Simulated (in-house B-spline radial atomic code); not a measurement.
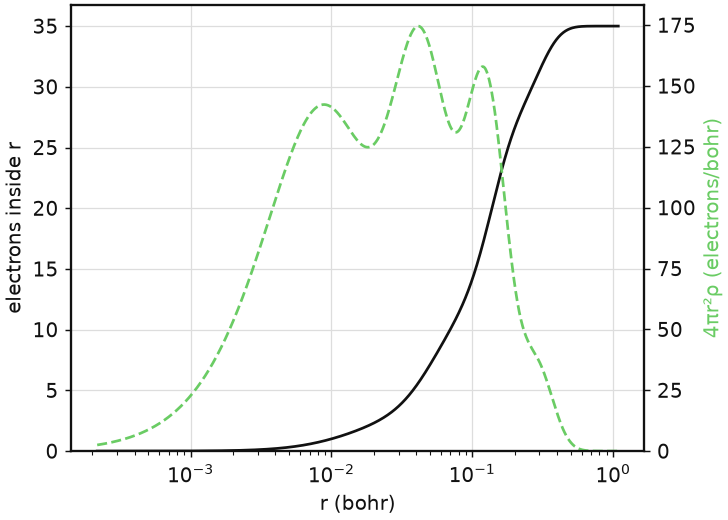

System: U⁵⁷⁺ (Z = 92, 35 electrons), configuration [Ar] 3d10 4s1 4p5 4f1 (open shells shared over both j by 2j + 1). The calculation used an in-house B-spline radial code at this level: Dirac-Hartree-Fock, average of configuration, Fermi nucleus, basis-set limit.

```
Z = 92
electrons = 35.0
configuration = [Ar] 3d10 4s1 4p5 4f1
hamiltonian = dirac
method = hf
spin_polarised = False
nucleus = fermi
rms_radius = 5.8571
mass_number = 238
atomic_mass = 238.050786936
speed_of_light = 137.035999084
```

The plot shows the number of electrons inside radius r (solid) and the radial density 4πr²ρ (dashed).

### What does the plot show?

The count levels off at 35 electrons. Half of them lie within 0.122 bohr, 90 % within 0.305 bohr and 99 % within 0.468 bohr. The radial density has minima at 0.018 and 0.076 bohr, where the count stands at 2.1 and 10.9; these part the shells that the density resolves.

Run time: the calculation behind this needed 1.2 s of wall time on one thread (processor not recorded).
